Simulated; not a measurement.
# Electron bands of 2H-WS₂ 4 layers, 2H (AA') in an electric field

2H-WS₂ 4 layers, 2H (AA'), with a = 3.155 Å in the plane. Computed with PBE (a plane-wave cutoff of 420 eV and 18 × 18 × 1 k-points). The field stands at right angles to the layer. Each panel has its zero at its own valence-band top.

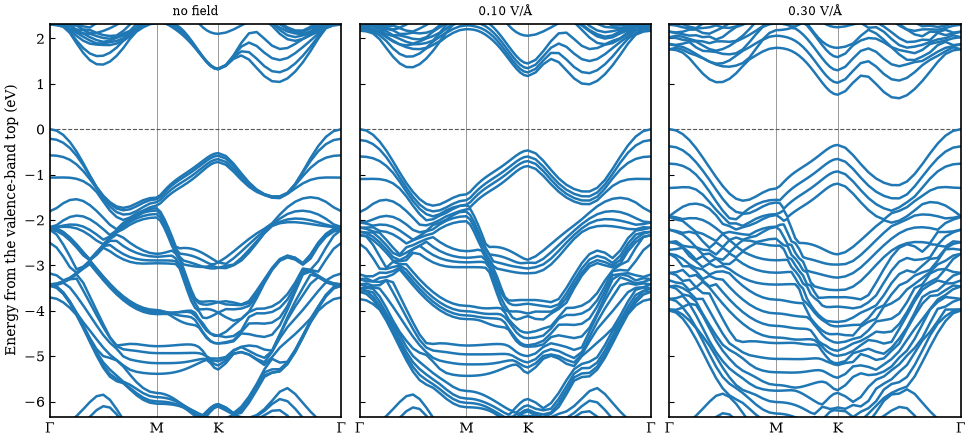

| field | gap on the path (eV) | smallest vertical gap (eV) | valence top | conduction bottom |
| --- | --- | --- | --- | --- |
| no field | 1.04 | 1.85 | Γ | between K and Γ (about 50 % of the way from K) |
| 0.10 V/Å | 0.99 | 1.64 | Γ | between K and Γ (about 50 % of the way from K) |
| 0.30 V/Å | 0.68 | 1.11 | Γ | between K and Γ (about 50 % of the way from K) |

The gap on this path is largest with no field, 1.04 eV, and smallest with 0.30 V/Å, 0.68 eV. PBE as a rule gives too small a gap, so the measured one is probably larger. Spin–orbit coupling is left out.

Wall times of the underlying runs (PBE-D3(BJ), WS2, 12 atoms, k-mesh 18×18×1, cutoff 420 eV), all on 4 threads of Intel Xeon Platinum 8488C (Sapphire Rapids), shared host:

| run | runs | wall time |
| --- | --- | --- |
| SCF, bands and DOS | 1 | 40 s |
| SCF and bands | 2 | 31 to 33 s each |
